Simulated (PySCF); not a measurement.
C4H9BSi2

| atom | x (Å) | y (Å) | z (Å) |
| --- | --- | --- | --- |
| B | 1.0678 | 2.0325 | 0.8894 |
| Si | 0.8276 | 0.4767 | -0.2653 |
| C | 2.1781 | -0.7988 | -0.1294 |
| C | 3.0497 | -1.6193 | -0.0127 |
| C | -0.7906 | -0.4159 | 0.2430 |
| C | -0.7678 | -1.6707 | 0.6801 |
| Si | -2.4028 | 0.5589 | 0.1444 |
| H | 1.6618 | 1.9725 | 1.8955 |
| H | 0.5924 | 3.0668 | 0.6184 |
| H | 0.7190 | 0.7011 | -1.7282 |
| H | 3.8127 | -2.3390 | 0.0795 |
| H | 0.1488 | -2.2375 | 0.7579 |
| H | -1.6647 | -2.1980 | 0.9764 |
| H | -3.5469 | -0.2958 | 0.4681 |
| H | -2.3311 | 1.6648 | 1.1101 |
| H | -2.5616 | 1.1108 | -1.2038 |

Geometry: GFN2-xTB.

Level of theory: PySCF 2.14.0, PBE0/pcSseg-1, SCF density, gas phase, non-relativistic.

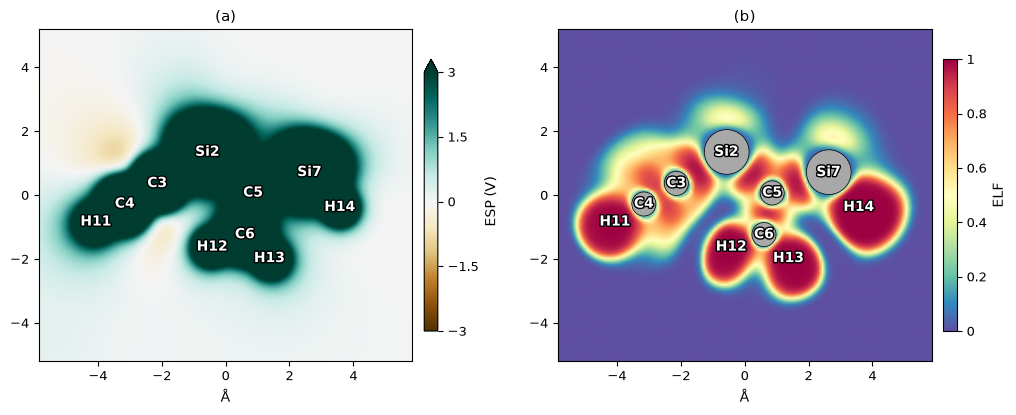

Figure 1. (a) electrostatic potential; (b) ELF on the plane of atoms C6, C5 and Si7. Grey discs cover the atomic cores in the ELF map.

> What does the map show?

- The section cuts through Si, C and H sites.
- C–C (1.20 Å): the ELF peaks at about 0.85 between the atoms: a short, multiple covalent bond.
- C–Si (1.86 Å): the ELF peaks at about 0.95 between the atoms, as expected for localised, covalent bonding.
- C–H (1.05 Å): the ELF climbs to about 1 towards the hydrogen, as it does in any bond to H (a covalent bond by its length).
- C–C (1.33 Å): the ELF peaks at about 0.95 between the atoms: a short, multiple covalent bond.
- C–Si (1.92 Å): the ELF peaks at about 0.95 between the atoms, as expected for localised, covalent bonding.
- In this plane, outside the dense part of the molecule, the potential is most negative (−0.9 V) near C3.

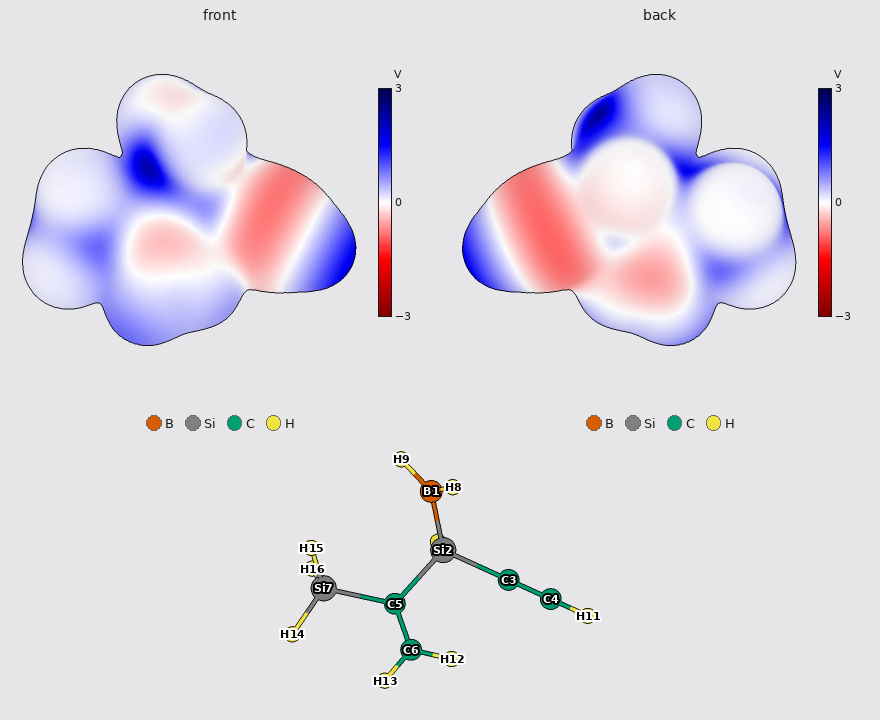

Figure 2. The molecular electrostatic potential painted on the density surface at 0.002 e/bohr³, seen from the front and from behind; the colour scale runs from red (negative) to blue (positive). The bare structure is drawn below in the same view.

> Describe the electrostatic potential map.

The most negative region (about −0.9 V) lies over C3 and C4, the most positive (about +2.1 V) over B1.

> What dipole moment does the calculation give?

Its dipole moment is 0.73 D.

Timing: the PBE0/pcSseg-1 NMR shielding run behind this (16 atoms in its input) needed 37 s (wall time) on one thread of Arm Neoverse V1, with a peak memory of 0.81 GiB. The host was shared with other jobs, which can slow a run.
